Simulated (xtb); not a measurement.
# C3H7NO (propionamide): GFN2-xTB

Aim: the vertical singlet–triplet gap of C3H7NO (propionamide) at GFN2-xTB, from 2 runs. 

The results are computed with xtb 6.7.1 later snapshot.

11 further runs of the same task are left out: 11 set aside as unsound or not needed.

## (1) Starting point

The species is C3H7NO (12 atoms), meant as a singlet with charge 0. SMILES: `CCC(N)=O`. The coordinates come from a PBE0-D4/def2-TZVP relaxation. This is one conformer, not always the lowest.

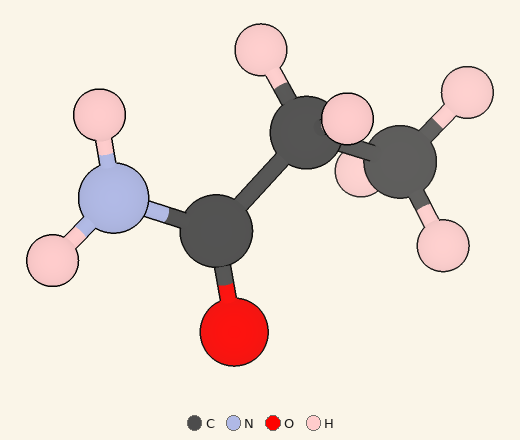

The structure, seen from a chosen angle (carbon dark grey, nitrogen light blue, oxygen red, hydrogen pink).

## (2) Energy and forces at GFN2-xTB

mol.xyz reads:

```xyz
12

C     -0.47589000     1.60678000    -0.20905000
C     -0.11964000     0.32107000     0.50813000
C      0.43839000    -0.73198000    -0.42952000
N      0.41370000    -1.99973000     0.05632000
O      0.89090000    -0.47018000    -1.52317000
H     -0.80287000     2.36789000     0.50184000
H      0.38418000     1.98683000    -0.76024000
H     -1.27849000     1.44347000    -0.93043000
H     -0.98382000    -0.08645000     1.04287000
H      0.64826000     0.50800000     1.26828000
H      0.05840000    -2.21376000     0.96915000
H      0.82687000    -2.73194000    -0.49418000
```

Run with:

```console
$ xtb mol.xyz --json --grad > run.log
```

What it wrote:

```text
* xtb version 6.7.1
[...]
          :  # basis functions                  27          :
[...]
          :  # electrons                        30          :
[...]
          :  Hamiltonian                  GFN2-xTB          :
[...]
          :  net charge                          0          :
          :  unpaired electrons                  0          :
[...]
   *** convergence criteria satisfied after 11 iterations ***
[...]
         ::                     SUMMARY                     ::
         :::::::::::::::::::::::::::::::::::::::::::::::::::::
         :: total energy             -16.982113356529 Eh    ::
         :: gradient norm              0.017290323008 Eh/a0 ::
         :: HOMO-LUMO gap              5.111200614084 eV    ::
         ::.................................................::
         :: SCC energy               -17.192218953642 Eh    ::
         :: -> isotropic ES            0.041901855931 Eh    ::
         :: -> anisotropic ES          0.004282153129 Eh    ::
         :: -> anisotropic XC          0.005676657861 Eh    ::
         :: -> dispersion             -0.005622807665 Eh    ::
         :: repulsion energy           0.210105597113 Eh    ::
         :: add. restraining           0.000000000000 Eh    ::
         :: total charge              -0.000000000000 e     ::
         :::::::::::::::::::::::::::::::::::::::::::::::::::::
[...]
        15        2.0000           -0.3918151             -10.6618 (HOMO)
        16                         -0.2039819              -5.5506 (LUMO)
[...]
     #   Z          covCN         q      C6AA      α(0)
     1   6          3.752    -0.098    22.434     6.754
     2   6          3.804    -0.081    22.042     6.684
     3   6          2.744     0.285    22.180     7.711
     4   7          2.638    -0.277    27.168     7.741
     5   8          0.859    -0.425    22.185     6.315
     6   1          0.924     0.036     2.506     2.476
     7   1          0.925     0.058     2.221     2.331
     8   1          0.924     0.044     2.394     2.419
     9   1          0.924     0.040     2.455     2.450
    10   1          0.924     0.052     2.300     2.372
    11   1          0.861     0.175     1.240     1.744
    12   1          0.860     0.192     1.147     1.678
[...]
     #   Z sym  total        # sym  WBO       # sym  WBO       # sym  WBO
 ---------------------------------------------------------------------------
     1   6      3.993 --     2      1.021     8      0.987     6      0.987
                             7      0.984
     2   6      3.998 --     1      1.021     3      0.968     9      0.968
                            10      0.954
     3   6      3.945 --     5      1.715     4      1.235     2      0.968
     4   7      3.354 --     3      1.235    11      0.951    12      0.943
                             5      0.194
     5   8      2.014 --     3      1.715     4      0.194
     6   1      0.998 --     1      0.987
     7   1      0.997 --     1      0.984
     8   1      0.998 --     1      0.987
     9   1      0.998 --     2      0.968
    10   1      0.997 --     2      0.954
[...]
molecular dipole:
                 x           y           z       tot (Debye)
 q only:       -0.400      -0.499       1.140
   full:       -0.458      -0.683       1.429       4.192
molecular quadrupole (traceless):
[...]
          | TOTAL ENERGY              -16.982113356529 Eh   |
          | GRADIENT NORM               0.017290323008 Eh/α |
          | HOMO-LUMO GAP               5.111200614084 eV   |
           -------------------------------------------------
[...]
```

Standard error:

```text
normal termination of xtb
```

It took 0.034 s on 1 thread of Arm Neoverse N1, shared host.

## (3) The triplet

struc.xyz reads:

```xyz
12
propionamide
C     -0.47589000     1.60678000    -0.20905000
C     -0.11964000     0.32107000     0.50813000
C      0.43839000    -0.73198000    -0.42952000
N      0.41370000    -1.99973000     0.05632000
O      0.89090000    -0.47018000    -1.52317000
H     -0.80287000     2.36789000     0.50184000
H      0.38418000     1.98683000    -0.76024000
H     -1.27849000     1.44347000    -0.93043000
H     -0.98382000    -0.08645000     1.04287000
H      0.64826000     0.50800000     1.26828000
H      0.05840000    -2.21376000     0.96915000
H      0.82687000    -2.73194000    -0.49418000
```

Run with:

```console
$ xtb -u 2 --grad --gfn 2 -- struc.xyz > out.txt 2> xtb.err
```

What it wrote, shortened:

```text
* xtb version 6.7.1
[...]
          :  # basis functions                  27          :
[...]
          :  # electrons                        30          :
[...]
          :  Hamiltonian                  GFN2-xTB          :
[...]
          :  net charge                          0          :
          :  unpaired electrons                  2          :
[...]
   *** convergence criteria satisfied after 13 iterations ***
[...]
         ::                     SUMMARY                     ::
         :::::::::::::::::::::::::::::::::::::::::::::::::::::
         :: total energy             -16.774323704376 Eh    ::
         :: gradient norm              0.189002108205 Eh/a0 ::
         :: HOMO-LUMO gap              5.311113151409 eV    ::
         ::.................................................::
         :: SCC energy               -16.984429301489 Eh    ::
         :: -> isotropic ES            0.028254135532 Eh    ::
         :: -> anisotropic ES          0.002708103977 Eh    ::
         :: -> anisotropic XC          0.004719239781 Eh    ::
         :: -> dispersion             -0.005598448505 Eh    ::
         :: repulsion energy           0.210105597113 Eh    ::
         :: add. restraining           0.000000000000 Eh    ::
         :: total charge              -0.000000000000 e     ::
         :::::::::::::::::::::::::::::::::::::::::::::::::::::
[...]
        16        1.0000           -0.1733089              -4.7160 (HOMO)
        17                          0.0218710               0.5951 (LUMO)
[...]
molecular dipole:
                 x           y           z       tot (Debye)
 q only:       -0.463      -0.108       1.010
   full:       -0.497      -0.240       1.260       3.496
molecular quadrupole (traceless):
[...]
          | TOTAL ENERGY              -16.774323704376 Eh   |
          | GRADIENT NORM               0.189002108205 Eh/α |
          | HOMO-LUMO GAP               5.311113151409 eV   |
           -------------------------------------------------
[...]
```

Standard error:

```text
normal termination of xtb
```

Wall time 0.039 s (1 thread of Arm Neoverse N1, shared host).

## (4) What came out

Level: GFN2-xTB.

| quantity | value |
| --- | --- |
| singlet: total energy | -16.98211 Eh |
| singlet: dipole moment | 4.19 D |
| singlet: HOMO energy | -10.66 eV |
| singlet: LUMO energy | -5.55 eV |
| singlet: HOMO–LUMO gap | 5.11 eV |
| singlet: dispersion energy | -14.76 kJ/mol |
| singlet: largest force on an atom | 0.525 eV/Å |
| singlet: mean polarisability (D4 model) | 50.7 bohr³ |
| triplet: total energy | -16.77432 Eh |
| triplet: dipole moment | 3.50 D |
| triplet: HOMO energy (partly filled) | -4.72 eV |
| triplet: LUMO energy | 0.60 eV |
| triplet: dispersion energy | -14.70 kJ/mol |
| triplet: largest force on an atom | 7.297 eV/Å |
| triplet: mean polarisability (D4 model) | 50.7 bohr³ |
| vertical energy of the triplet above the singlet | 5.654 eV |

In words: The method runs without spin polarisation, so open shells lack the exchange term that lowers high spin: such gaps come out too high and can have the wrong sign. The largest force (singlet) is 0.53 eV/Å: the shape isn't a stationary point for this species at this level. At this shape the triplet lies 5.65 eV (546 kJ/mol) above the singlet. Mulliken charges (triplet) run from -0.33 on O5 to +0.18 on H12.
